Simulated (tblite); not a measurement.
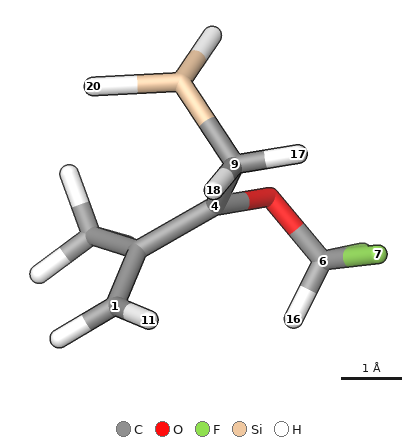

**Figure 1.** The structure as given in the input (stick view, seen at a tilt; atoms are numbered from 1 in the order of the input).

C6H10F2OSi: geometry relaxation

C6H10F2OSi, computed with GFN2-xTB geometry optimisation, gas phase (tblite 0.8.0).

It belongs to a series of runs on one base structure; here: H on C replaced by OCHF2.

### The program's output
```
step      E/eV     max force
  0    -900.63948    4.215
  1    -900.96702    1.182
  2    -901.05176    1.042
  3    -901.20059    1.568
  4    -901.35795    1.455
  5    -901.45262    0.964
  6    -901.58633    0.826
  7    -901.61115    0.610
  8    -901.63833    0.514
  9    -901.64899    0.309
 10    -901.65976    0.243
 11    -901.67150    0.259
 12    -901.67978    0.225
 13    -901.69079    0.336
 14    -901.70474    0.379
 15    -901.72620    0.528
 16    -901.74917    0.548
 17    -901.76613    0.369
 18    -901.77603    0.211
 19    -901.78293    0.209
 20    -901.78990    0.204
 21    -901.79754    0.202
 22    -901.80530    0.193
 23    -901.81209    0.219
 24    -901.81719    0.183
 25    -901.82116    0.121
 26    -901.82466    0.131
 27    -901.82781    0.130
 28    -901.83058    0.124
 29    -901.83282    0.104
 30    -901.83463    0.113
 31    -901.83639    0.102
 32    -901.83831    0.099
 33    -901.84024    0.097
 34    -901.84197    0.090
 35    -901.84357    0.089
 36    -901.84526    0.098
 37    -901.84714    0.103
 38    -901.84895    0.087
 39    -901.85044    0.090
 40    -901.85165    0.094
 41    -901.85273    0.084
 42    -901.85375    0.072
 43    -901.85473    0.081
 44    -901.85575    0.083
 45    -901.85695    0.099
 46    -901.85829    0.093
 47    -901.85950    0.080
 48    -901.86045    0.068
 49    -901.86130    0.064
 50    -901.86219    0.065
 51    -901.86304    0.058
 52    -901.86373    0.055
 53    -901.86427    0.061
 54    -901.86470    0.067
 55    -901.86517    0.042
 56    -901.86556    0.037
 57    -901.86571    0.038
 58    -901.86595    0.037
 59    -901.86619    0.032
 60    -901.86647    0.036
 61    -901.86680    0.045
 62    -901.86728    0.056
 63    -901.86788    0.057
 64    -901.86846    0.045
 65    -901.86884    0.047
 66    -901.86912    0.048
 67    -901.86945    0.045
 68    -901.86983    0.045
 69    -901.87018    0.047
 70    -901.87044    0.051
 71    -901.87077    0.053
 72    -901.87134    0.054
 73    -901.87225    0.071
 74    -901.87327    0.067
 75    -901.87406    0.074
 76    -901.87466    0.065
 77    -901.87535    0.067
 78    -901.87593    0.048
 79    -901.87632    0.065
 80    -901.87657    0.041
 81    -901.87679    0.035
 82    -901.87713    0.036
 83    -901.87764    0.049
 84    -901.87822    0.047
 85    -901.87867    0.040
 86    -901.87896    0.036
 87    -901.87915    0.050
 88    -901.87936    0.033
 89    -901.87953    0.027
 90    -901.87967    0.019
 91    -901.87972    0.021
 92    -901.87984    0.025
 93    -901.87995    0.027
 94    -901.88007    0.022
 95    -901.88015    0.019
 96    -901.88022    0.021
 97    -901.88030    0.020
 98    -901.88039    0.017
 99    -901.88047    0.017
100    -901.88053    0.016
101    -901.88058    0.013
102    -901.88063    0.015
103    -901.88070    0.021
104    -901.88078    0.022
105    -901.88085    0.018
106    -901.88090    0.015
107    -901.88096    0.020
108    -901.88105    0.030
109    -901.88120    0.039
110    -901.88140    0.032
111    -901.88162    0.030
112    -901.88179    0.028
113    -901.88193    0.027
114    -901.88211    0.052
115    -901.88242    0.043
116    -901.88295    0.045
117    -901.88346    0.050
118    -901.88391    0.057
119    -901.88426    0.061
120    -901.88455    0.064
121    -901.88477    0.064
122    -901.88517    0.055
123    -901.88552    0.033
124    -901.88591    0.043
125    -901.88622    0.043
126    -901.88688    0.057
127    -901.88774    0.065
128    -901.88852    0.188
129    -901.89028    0.120
130    -901.89123    0.088
131    -901.89200    0.091
132    -901.89240    0.059
133    -901.89286    0.048
134    -901.89364    0.081
135    -901.89406    0.053
136    -901.89474    0.044
137    -901.89535    0.085
138    -901.89604    0.067
139    -901.89678    0.083
140    -901.89774    0.088
141    -901.89818    0.073
142    -901.89873    0.074
143    -901.89907    0.049
144    -901.89931    0.074
145    -901.89956    0.040
146    -901.89981    0.029
147    -901.90007    0.035
148    -901.90030    0.041
149    -901.90065    0.036
150    -901.90099    0.038
151    -901.90128    0.038
152    -901.90147    0.029
153    -901.90162    0.044
154    -901.90176    0.025
155    -901.90187    0.016
156    -901.90191    0.013
157    -901.90195    0.013
158    -901.90197    0.010
159    -901.90200    0.008
```

### Trajectory as extended XYZ (Å, eV, eV/Å), 5 of the 160 frames kept, from step=0 to step=159
```
20
Properties=species:S:1:pos:R:3:forces:R:3 step=0 energy=-900.63948
C    -1.5028   -0.2694    1.5989   -0.0820   0.1050  -0.5340
C    -1.0143   -0.1615    0.3462    0.9820  -0.5610   0.4910
C    -1.8603   -0.5232   -0.8306   -0.7860   0.0820  -0.2540
C     0.4145    0.1808    0.0675   -0.9600   0.4200  -0.6350
O     1.2285   -0.5730   -0.8643   -0.3780  -0.9050   1.0830
C     1.8538   -1.6890   -0.2742   -0.2610   1.6430  -1.0770
F     2.8884   -1.2435    0.4888   -0.1540  -0.3700   0.0510
F     2.4047   -2.4331   -1.2600   -0.3410   0.2900   0.4790
C     1.0403    1.3766    0.6472    1.9670  -1.2230   3.5220
Si    0.3873    2.3189   -0.6987   -1.6490   0.8560  -3.4240
H    -0.8997   -0.0680    2.4702   -0.0550  -0.0020  -0.0740
H    -2.5464   -0.5564    1.7814    0.6520   0.2990  -0.1550
H    -1.4091   -1.3211   -1.4052    0.1950  -0.0730  -0.1780
H    -2.0061    0.3440   -1.4918    0.2120  -0.2620   0.1470
H    -2.8668   -0.8596   -0.5311    0.4320   0.1010   0.0580
H     1.1708   -2.3013    0.3333    0.1330  -0.0160   0.0570
H     2.1262    1.3595    0.7241    0.0850  -0.3200  -0.1400
H     0.6969    1.6796    1.6379   -0.2370  -0.2670  -0.0380
H     0.9441    2.1150   -2.0584   -0.1680   0.1800   0.5670
H    -1.0552    2.6355   -0.6843    0.4130   0.0210   0.0520
20
Properties=species:S:1:pos:R:3:forces:R:3 step=40 energy=-901.85165
C    -1.3677   -0.2965    1.5412    0.0120  -0.0140  -0.0240
C    -0.9950   -0.2205    0.2690    0.0420   0.0090  -0.0400
C    -1.8569   -0.7596   -0.8377    0.0050  -0.0190   0.0000
C     0.2718    0.4147   -0.1748    0.0420  -0.0200   0.0130
O     1.1161   -0.4585   -0.9482   -0.0400  -0.0220  -0.0240
C     1.6249   -1.4948   -0.2677    0.0040   0.0010   0.0370
F     2.7787   -1.1712    0.3929   -0.0090  -0.0040  -0.0580
F     1.9796   -2.4615   -1.1343   -0.0360   0.0240   0.0060
C     1.0663    1.3614    0.7367   -0.0140   0.0180  -0.0160
Si    0.4193    2.2103   -0.8117   -0.0220   0.0110  -0.0030
H    -0.7521    0.0462    2.3542   -0.0130   0.0390  -0.0190
H    -2.3160   -0.7245    1.8158   -0.0130  -0.0170   0.0240
H    -1.3233   -1.5110   -1.4174    0.0910   0.0240  -0.0020
H    -2.1407    0.0392   -1.5210    0.0360   0.0400   0.0090
H    -2.7575   -1.2145   -0.4367   -0.0350  -0.0030   0.0330
H     0.9433   -1.9297    0.4882   -0.0070  -0.0010   0.0030
H     2.1216    1.1425    0.8173   -0.0050  -0.0430   0.0290
H     0.6284    1.5720    1.7000   -0.0130   0.0240   0.0200
H     1.3225    2.4357   -1.9209   -0.0380  -0.0210   0.0270
H    -0.7684    3.0310   -0.6479    0.0130  -0.0260  -0.0140
20
Properties=species:S:1:pos:R:3:forces:R:3 step=80 energy=-901.87657
C    -1.4537   -0.2127    1.5178   -0.0020  -0.0010   0.0080
C    -1.0021   -0.2154    0.2691   -0.0130  -0.0030   0.0090
C    -1.7839   -0.8352   -0.8532   -0.0040  -0.0060   0.0010
C     0.2654    0.4228   -0.1489   -0.0090   0.0040  -0.0070
O     1.0931   -0.4358   -0.9509   -0.0040  -0.0110  -0.0020
C     1.6263   -1.4724   -0.2907   -0.0080  -0.0160  -0.0160
F     2.9383   -1.2575    0.0152   -0.0210   0.0120   0.0080
F     1.6333   -2.5640   -1.0858   -0.0080   0.0000   0.0080
C     1.0778    1.3361    0.7782   -0.0060   0.0150  -0.0020
Si    0.4338    2.2271   -0.7505    0.0020   0.0020   0.0020
H    -0.9063    0.2237    2.3345   -0.0150  -0.0050   0.0070
H    -2.4016   -0.6570    1.7681    0.0040   0.0110   0.0030
H    -1.1510   -1.4849   -1.4550    0.0170   0.0120   0.0090
H    -2.1660   -0.0500   -1.5057    0.0150  -0.0080  -0.0060
H    -2.6210   -1.4115   -0.4695   -0.0040  -0.0010  -0.0010
H     1.1062   -1.7333    0.6507    0.0360   0.0040  -0.0200
H     2.1236    1.0777    0.8784   -0.0160  -0.0050  -0.0270
H     0.6290    1.5514    1.7367    0.0170   0.0030   0.0100
H     1.2849    2.4347   -1.9001    0.0320  -0.0010   0.0170
H    -0.7313    3.0667   -0.5415   -0.0150  -0.0040   0.0000
20
Properties=species:S:1:pos:R:3:forces:R:3 step=119 energy=-901.88426
C    -1.5715   -0.0478    1.4743   -0.0030  -0.0290   0.0160
C    -1.0301   -0.2026    0.2709   -0.0050   0.0070  -0.0350
C    -1.7446   -0.9526   -0.8168   -0.0240  -0.0020  -0.0130
C     0.2506    0.4090   -0.1395   -0.0080   0.0100   0.0010
O     1.0466   -0.4233   -0.9955   -0.0030   0.0090   0.0090
C     1.6602   -1.4435   -0.3833    0.0120  -0.0070   0.0190
F     3.0043   -1.2372   -0.3034    0.0260   0.0060   0.0010
F     1.5285   -2.5749   -1.1105   -0.0070  -0.0180  -0.0360
C     1.0898    1.2678    0.8166    0.0070   0.0070   0.0030
Si    0.4414    2.2438   -0.6529   -0.0150   0.0230   0.0040
H    -1.0900    0.4848    2.2735    0.0000   0.0230   0.0120
H    -2.5334   -0.4690    1.7077   -0.0150  -0.0080  -0.0050
H    -1.0938   -1.6972   -1.2741   -0.0310   0.0420   0.0140
H    -2.0528   -0.2544   -1.5962    0.0530  -0.0290  -0.0070
H    -2.6304   -1.4466   -0.4260    0.0270  -0.0120   0.0050
H     1.3009   -1.6542    0.6394   -0.0260   0.0050   0.0350
H     2.1352    0.9959    0.8701    0.0170  -0.0120  -0.0250
H     0.6767    1.4307    1.8002    0.0070  -0.0190   0.0150
H     1.3486    2.5314   -1.7419   -0.0260  -0.0160  -0.0110
H    -0.7412    3.0504   -0.4156    0.0140   0.0200  -0.0020
20
Properties=species:S:1:pos:R:3:forces:R:3 step=159 energy=-901.90200
C    -1.7081    0.1817    1.3766   -0.0020   0.0000   0.0000
C    -1.0567   -0.1688    0.2711    0.0020  -0.0030  -0.0020
C    -1.6416   -1.1509   -0.7037    0.0000   0.0070   0.0040
C     0.2296    0.4275   -0.1339    0.0000  -0.0050   0.0000
O     0.9739   -0.3556   -1.0752    0.0040  -0.0010  -0.0020
C     1.6329   -1.3973   -0.5526   -0.0010  -0.0050  -0.0020
F     2.9786   -1.1778   -0.5417    0.0030   0.0020  -0.0020
F     1.4709   -2.4927   -1.3273    0.0010  -0.0050  -0.0060
C     1.1288    1.1772    0.8614   -0.0040   0.0000   0.0000
Si    0.4450    2.3033   -0.4779   -0.0020  -0.0030   0.0030
H    -1.3214    0.8917    2.0852   -0.0050   0.0040  -0.0040
H    -2.6702   -0.2399    1.6084    0.0040   0.0000   0.0000
H    -1.1015   -2.0973   -0.6767    0.0020   0.0020  -0.0040
H    -1.5648   -0.7596   -1.7166    0.0010  -0.0030   0.0070
H    -2.6848   -1.3452   -0.4706    0.0030   0.0000   0.0050
H     1.3393   -1.6609    0.4799   -0.0050  -0.0040   0.0050
H     2.1695    0.8827    0.8200   -0.0020   0.0080   0.0000
H     0.7751    1.2244    1.8810   -0.0030  -0.0020  -0.0020
H     1.3057    2.6555   -1.5854    0.0030   0.0040   0.0020
H    -0.7053    3.1126   -0.1251    0.0000   0.0050   0.0010
```

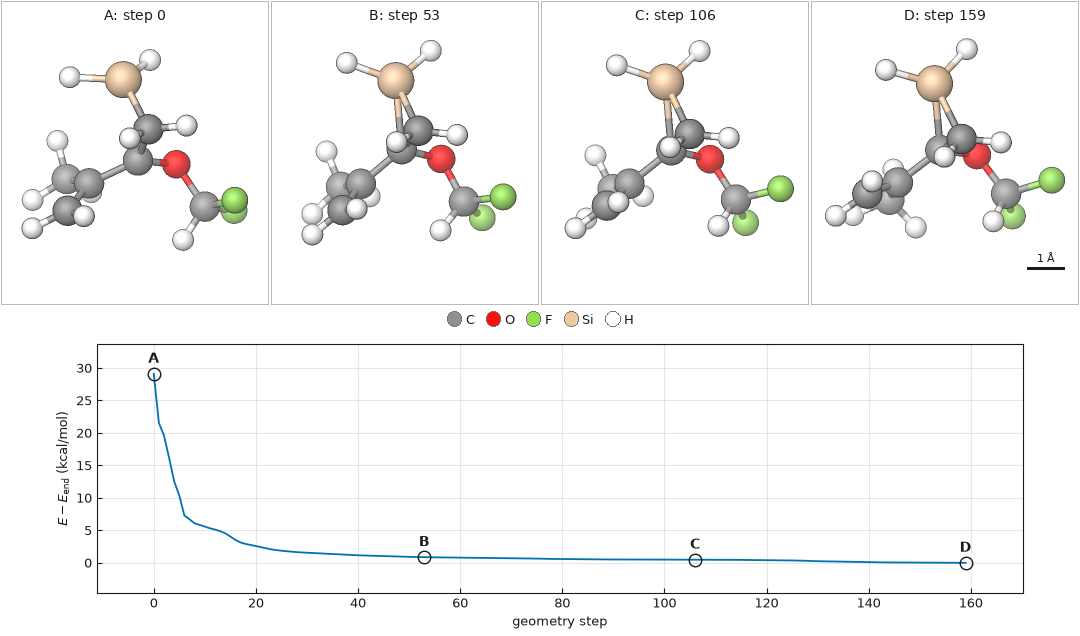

**Figure 2.** Frames of the relaxation (ball-and-stick view, seen at a tilt) above the curves, on which the letters mark them (steps are counted from 0).

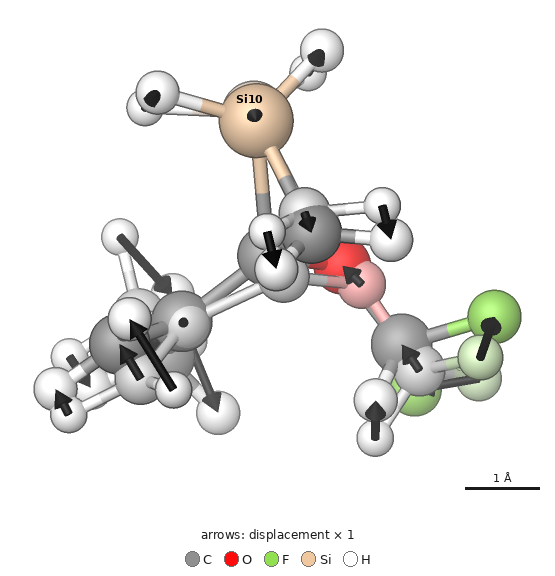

**Figure 3.** Start (faint) and end (solid) with the displacements as black arrows, at true length (ball-and-stick view, seen at a tilt). The two geometries are laid on each other by the best rigid fit. The atom that moves furthest after the best rigid fit is H14 (1.22 Å). By element the largest moves are H 1.22 Å, F 1.01 Å, C 0.68 Å, O 0.38 Å, Si 0.23 Å. Among the contacts that change: C4–Si10 2.271 → 1.919 Å, C9–Si10 1.768 → 1.879 Å, O5–C6 1.409 → 1.339 Å, C4–C9 1.469 → 1.537 Å. Among the angles that change: C4–C9–Si10 88.6° → 67.5°, C2–C4–O5 122.5° → 114.4°, H19–Si10–H20 113.9° → 121.5°. The energy falls by 29.1 kcal/mol in 159 geometry steps. Largest force component: 3.5 eV/Å at the start, 0.008 eV/Å at the end. (Atoms are counted from 1 in the order of the input.)

The run was set up as follows.

### Input
```
{"job": {"kind": "relax", "xc": "GFN2-xTB", "basis": "xTB"}, "charge": 0, "multiplicity": 1}
C     -1.502800    -0.269400     1.598900
C     -1.014300    -0.161500     0.346200
C     -1.860300    -0.523200    -0.830600
C      0.414500     0.180800     0.067500
O      1.228500    -0.573000    -0.864300
C      1.853800    -1.689000    -0.274200
F      2.888400    -1.243500     0.488800
F      2.404700    -2.433100    -1.260000
C      1.040300     1.376600     0.647200
Si     0.387300     2.318900    -0.698700
H     -0.899700    -0.068000     2.470200
H     -2.546400    -0.556400     1.781400
H     -1.409100    -1.321100    -1.405200
H     -2.006100     0.344000    -1.491800
H     -2.866800    -0.859600    -0.531100
H      1.170800    -2.301300     0.333300
H      2.126200     1.359500     0.724100
H      0.696900     1.679600     1.637900
H      0.944100     2.115000    -2.058400
H     -1.055200     2.635500    -0.684300
```

The first line tells a small driver script what to run in tblite; the rest is the geometry in Å.

Command:
```bash
OMP_NUM_THREADS=1 python <driver script> task.json out
```

### Key numbers

- outcome: converged
- total energy: −901.9020 eV
- hardware: 1 CPU thread, shared host
- wall time: 2.5 s
- peak memory: 0.18 GiB

Hardware: one thread of Arm Neoverse N1. The machine was shared with other jobs.
